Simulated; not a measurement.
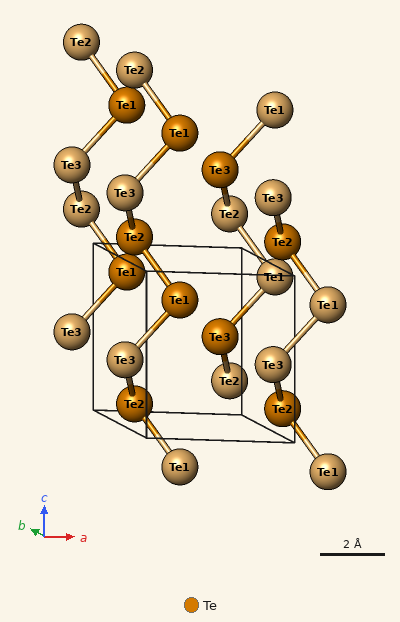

**Figure 1.** The input geometry (ball-and-stick view of the cell of the calculation, repeated 1 × 1 × 2, seen slightly off an axis; neighbours outside the cell are drawn fainter; atoms are numbered from 1 in the order of the input).

**Single-point calculation of Te**

Te (P3₁21, 3 atoms in the cell), computed with DFT r2SCAN, scalar-relativistic, plane waves, PAW, no spin polarisation.

Figures and captions count atoms from 1; the log counts them from 0 in places.

**What the program printed**
```
Engine: dft, x86_64-unknown-linux-gnu
Pseudopotentials: kind: paw
Pseudopotential: Te, paw, valence charge 16, recommended cutoff 500 eV (meta_gga), Te.paw
Functional definition: r2SCAN
  parameter k0 = 0.174
  parameter k1 = 0.065
  parameter a1 = 4.9479
  exchange = r2scan_x(k0 = k0, k1 = k1, a1 = a1)
  correlation = r2scan_c
Crystal: 3 atoms, lattice volume = 101.924 Å³
Basis set: ecut = 500 eV, 2605 PW (Γ), exchange–correlation on 144×144×160 points (64 copies of the dense FFT grid, shifted against one another)
Bands: 29, of which v1, the nominal top of the filled ones, is band 24 counted from 1 (23 counted from 0)
Symmetry: 6 space group operations
Space group: P3121 (ITA 152), of the structure as read, at distance tolerance 4.7e-5 Å
k-points: 50 of 384 (time reversal used)
Non-local potential: Te, projectors of the file, l = 0: 2, l = 1: 2, l = 2: 2, l = 3: 2
PAW form: soft (Blöchl's): semilocal exchange-correlation on the pseudo side does not see the compensation charge
PAW frozen core: Te, regenerated for the run's functional (the file was generated under x = pbe(κ = 0.804, μ = 0.2195149727645171), c = pbe(β = 0.06672455060314922))
PAW one-centre angular grid: Te, 590 points (default); XC on 160 Gauss nodes
Initial density: superposition of atomic densities (neutral atoms: chi_scale 0, normalization atom), corrected by the library's trained network
Initial wavefunctions: pseudopotential atomic-orbital guess
Functional: x = r2scan, c = r2scan; τ floored in thin density (d = 2e-4 eV/Å³)
SCF iter   1: F=—  HF=-20983.480815 eV  |F-HF|=—  |Δ(HF+E_count)|=         —  Δρ=2.80e-3  dr2=5.61e-3  dr2_τ=9.89e-3  ethr=1.77e-3  ⟨swp⟩=7.2  Hψ=6906  notcnv=0
preconditioner: auto → Resta (q_TF=auto, 2.406 Å⁻¹)  ε∞=3.5  [insulator: Δε(μ)=0.985 eV  Ē_g=9.899 eV  σ=0.050 eV  W_gap=1.00  n_scr=22 (ndim 8)  ℏωp=15.6 eV  f_vac=0.049  D(μ)=0.00/eV (n_scr^D=0)  ε∞_Penn≈3.5]
SCF iter   2: F=—  HF=-20983.506416 eV  |F-HF|=—  |Δ(HF+E_count)|=   2.56e-2  Δρ=1.80e-3  dr2=1.92e-3  dr2_τ=3.53e-5  ethr=1.17e-5  ⟨swp⟩=2.5  Hψ=3284  notcnv=0  defer=50
SCF iter   3: F=—  HF=-20983.507631 eV  |F-HF|=—  |Δ(HF+E_count)|=   1.22e-3  Δρ=5.71e-4  dr2=2.38e-4  dr2_τ=2.38e-5  ethr=3.99e-6  ⟨swp⟩=2.0  Hψ=2600  notcnv=0  defer=50
SCF iter   4: F=—  HF=-20983.507565 eV  |F-HF|=—  |Δ(HF+E_count)|=   6.58e-5  Δρ=2.04e-4  dr2=3.31e-5  dr2_τ=1.33e-6  ethr=4.95e-7  ⟨swp⟩=2.0  Hψ=2600  notcnv=0  defer=50
SCF iter   5: F=—  HF=-20983.507570 eV  |F-HF|=—  |Δ(HF+E_count)|=   4.24e-6  Δρ=3.00e-5  dr2=8.47e-7  dr2_τ=1.93e-8  ethr=6.90e-8  ⟨swp⟩=2.0  Hψ=2600  notcnv=0  defer=50
SCF iter   6: F=-20983.507570 eV  HF=-20983.507571 eV  |F-HF|=1.94e-8  |Δ(HF+E_count)|=   9.11e-7  Δρ=6.43e-6  dr2=4.90e-8  dr2_τ=2.25e-9  ethr=2.08e-10  ⟨swp⟩=10.8  Hψ=6744  notcnv=0
SCF 1 converged in 6 iterations: F = -20983.507570 eV  dr2 = 4.90e-8
  greatest PAW one-centre occupation: 0.997 electrons in one spin orbital (limit 2), on the Te atom at site 1 (counted from 0), in its partial waves of l = 2
```

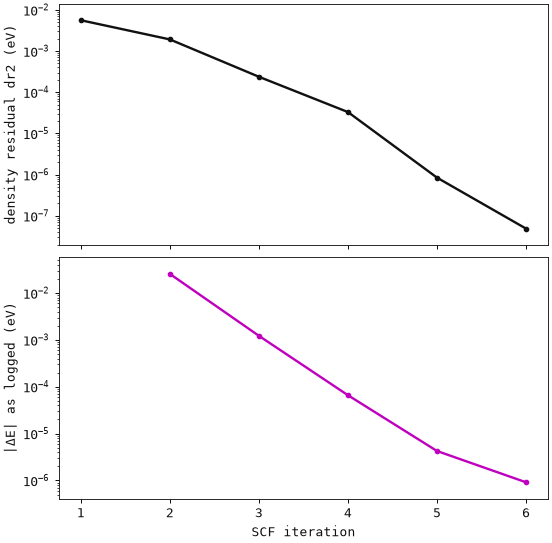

**Figure 2.** Convergence of the self-consistent field: density residual dr2 and size of the energy change against the SCF iteration. The residual falls at every step.

```
SCF converged after 6 iterations
Free energy (F): -20983.507570 eV
Harris-Foulkes:  -20983.507571 eV  (|F-HF|=1.94e-8)
Internal energy: -20983.507570 eV  (E = F + TS)
E sigma→0 (E₀):  -20983.507570 eV
Fermi energy:    9.306353 eV
--- Per-component energies (eV) ---
  E_band       = -842.520967
  E_kinetic    = 547.715086
  E_local      = -4162.709544  (includes V_loc(G=0)·N_el)
  E_nonlocal   = -930.031772
  E_hartree    = 2597.216169
  E_xc         = -348.125337
  E_vxc        = -338.600438  (∫ρ·V_xc dr)
  E_paw        = -14059.351419  (= ΣΔE_a)
  E_vpaw       = -1173.928036  (= ΣTr[D̂ρ^β])
  E_aug_tail   = -0.000102  (compensation charges beyond the density's cutoff)
  E_vtau       = 20.608249  (kinetic-family band-sum trace: ∫τ·v_τ [+ j·A + Jᵃ·Aᵃ] dr)
  E_ewald      = -4629.075218
  E_core_change = 0.854566  (= ΣΔE_core)
  E_smearing   = -0.000000  (= −TS)
  E_closure    = 0.000000  (closes the sum)
  Σ components = -20983.507570   (vs F -20983.507570, Δ=0.00e0)
--- Forces (eV/Å), atoms counted from 1 ---
  atom   1  Te     3.23895127     0.00000000    -0.00000000
  atom   2  Te    -1.61947563     2.80501408     0.00000000
  atom   3  Te    -1.61947563    -2.80501408    -0.00000000
  max |Σ_I F_I| component: 4.63e-18 eV/Å
--- Stress (GPa, compression-positive) ---
       10.573495       0.000000      -0.000000
        0.000000      10.573495       0.000000
       -0.000000       0.000000      19.061420
  P = ⅓ Tr σ = 13.4028 GPa (134.028 kbar)
--- Band table (eV; the first three rows and the last of 50) ---
  k-point 0: bands = ["-29.8759", "-29.8759", "-29.7203", "-29.6839", "-29.6839", "-29.5037", "-29.4884", "-29.4862", "-29.4862", "-29.4395", "-29.4210", "-29.4210", "-29.4154", "-29.3401", "-29.3401", "-6.6105", "-2.0849", "-2.0849", "4.5649", "4.8607", "4.8607", "6.1341", "6.1341", "7.9536", "10.6464", "10.7083", "10.7083", "13.8249", "13.8249"]
  k-point 1: bands = ["-29.9087", "-29.8346", "-29.7224", "-29.6997", "-29.6646", "-29.5363", "-29.4961", "-29.4788", "-29.4736", "-29.4308", "-29.4279", "-29.4160", "-29.4088", "-29.3442", "-29.3392", "-6.4705", "-3.3355", "-0.8108", "4.4446", "4.6458", "5.0444", "6.1824", "6.4046", "7.7373", "10.3604", "10.4008", "10.4353", "14.2014", "14.3721"]
  k-point 2: bands = ["-29.9297", "-29.7909", "-29.7315", "-29.7100", "-29.6429", "-29.5795", "-29.4998", "-29.4857", "-29.4611", "-29.4361", "-29.4189", "-29.4134", "-29.3895", "-29.3532", "-29.3395", "-6.0544", "-4.4545", "0.2995", "3.8586", "4.8503", "5.1164", "6.3963", "6.8808", "7.2358", "9.9180", "9.9709", "10.0614", "13.6931", "14.2072"]
  k-point 49: bands = ["-29.9367", "-29.7512", "-29.7507", "-29.7121", "-29.6156", "-29.6148", "-29.4967", "-29.4964", "-29.4531", "-29.4447", "-29.4129", "-29.4125", "-29.3761", "-29.3756", "-29.3314", "-4.9295", "-4.8758", "-0.8001", "2.5077", "3.3869", "3.4439", "7.3704", "7.9892", "8.6728", "10.1715", "11.3496", "11.5539", "14.0072", "15.1156"]
```

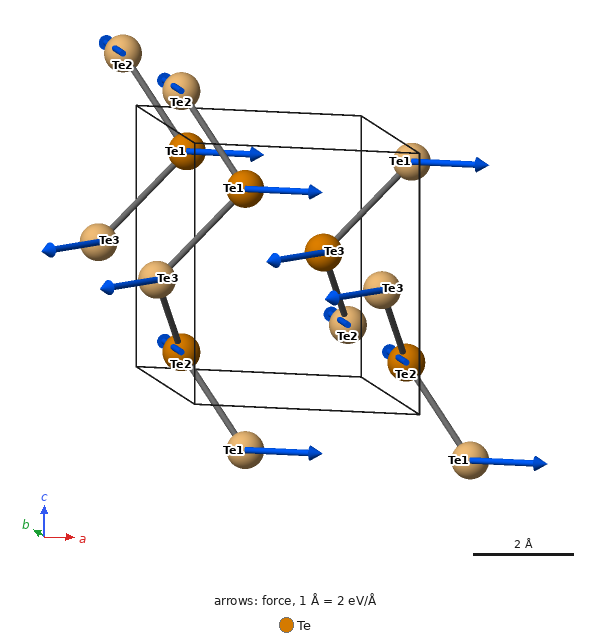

**Figure 3.** Forces on the atoms as blue arrows (ball-and-stick view of the cell of the calculation, seen slightly off an axis; neighbours outside the cell are drawn fainter; atoms are numbered from 1 in the order of the input). The largest act on all 3 Te atoms (3.24 eV/Å). The geometry is not a stationary point of this energy.

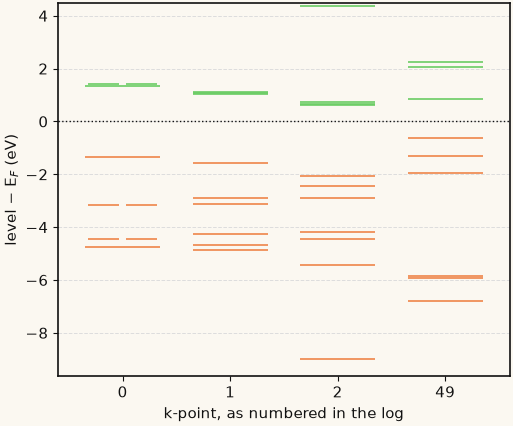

**Figure 4.** Kohn–Sham levels near the Fermi level (dotted) at the few k-points that the log prints; levels within 0.02 eV of each other stand side by side. Among these points the highest filled and lowest empty levels are 1.25 eV apart; the gap on the full mesh, 1.01 eV, has an edge at a point that isn't printed.

This output came from the following input.

**Input file**
```yaml
crystal:
  lattice:
    - [4.698681752, 0.0, 0.0]
    - [-2.349340876, 4.0691777616, 0.0]
    - [0.0, 0.0, 5.3308116731]
  atoms:
    - { symbol: Te, position: [0.2254, 0.0, 0.8333333333] }
    - { symbol: Te, position: [0.0, 0.2254, 0.1666666667] }
    - { symbol: Te, position: [0.7746, 0.7746, 0.5] }
basis:
  ecutwfc: 500
  ecutrho_ratio: 4
kpoints:
  mp_grid: { grid: [8, 8, 6] }
hamiltonian:
  xc: r2scan
scf:
  occupations: { method: gaussian, width: 0.05 }
output:
  forces: true
  stress: true
  eigenvalues: true
```

Run as:
```bash
dft run input.yaml --threads 4 --pin off --max-ram 9216MiB --backend cpu --events-out ev --progress --plain --runs-dir out
```

**Summary**

- outcome: converged
- space group (tolerance 0.01 Å): P3₁21 (152)
- electrons treated: 48
- free energy: −20983.5076 eV
- Fermi energy: 9.306 eV
- gap on the k-point mesh: 1.01 eV
- pressure: 13.40 GPa
- largest force (length of the vector): 3.239 eV/Å
- hardware: 4 threads of Intel Xeon (Granite Rapids), 32 GiB of memory available, shared host
- wall time: 4.7 s (CPU time 14 s)
- peak memory: 0.66 GiB
